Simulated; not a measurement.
# SiHClF (SMILES F[SiH]Cl): methods side by side

The species is SiHClF (4 atoms), meant as a doublet with charge 0. SMILES: `F[SiH]Cl`. Geometry: relaxed at GFN2-xTB.

Quantity: the electronic atomisation energy, in eV. The values are calculated. Electronic energies at fixed atoms, without zero-point motion or spin-orbit coupling.

```tsv
level	kind	program	value (eV)	less FCI/STO-3G	CPU time (all runs)
UBHLYP/STO-3G	global hybrid	unnamed code	12.98	+1.75	2.9 s
UPBE0/STO-3G	global hybrid	unnamed code	13.83	+2.60	3.3 s
U-wB97M-V/STO-3G	range-separated hybrid	unnamed code	14.18	+2.95	40 s
U-wB97X/STO-3G	range-separated hybrid	unnamed code	13.61	+2.38	16 s
UCAM-B3LYP/STO-3G	range-separated hybrid	unnamed code	13.90	+2.67	3.8 s
UB2PLYP/STO-3G	double hybrid	unnamed code	12.77	+1.54	3.6 s
UCCSDTQ/STO-3G	coupled cluster or CI	unnamed code	11.23	0.00	1.7 min
FCI/STO-3G	exact in the basis	unnamed code	11.23	0.00	2.5 s
```

FCI/STO-3G is exact within its basis and frozen core, so for wave-function methods in that basis the difference is their error; functionals converge differently with the basis, so for them it is only a difference. The values span 11.23 to 14.18 eV. All rows use very small basis sets, so none should be taken for the real molecule's value. Times are those of the runs behind each value, whatever else they computed, on shared processors: orders of magnitude only.

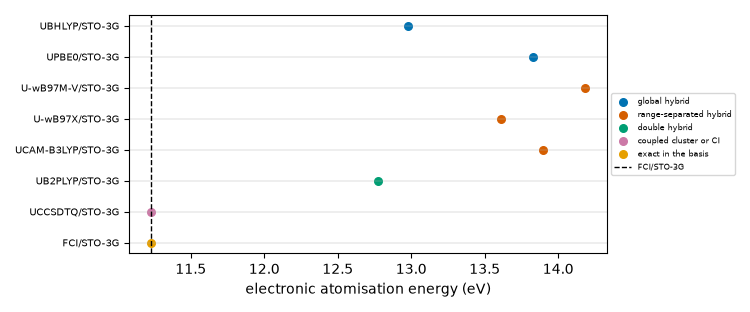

The values of the table, level by level.

Hardware used for the timed runs behind this: one thread of Arm Neoverse V1. The hosts were shared, and the program was a development build.
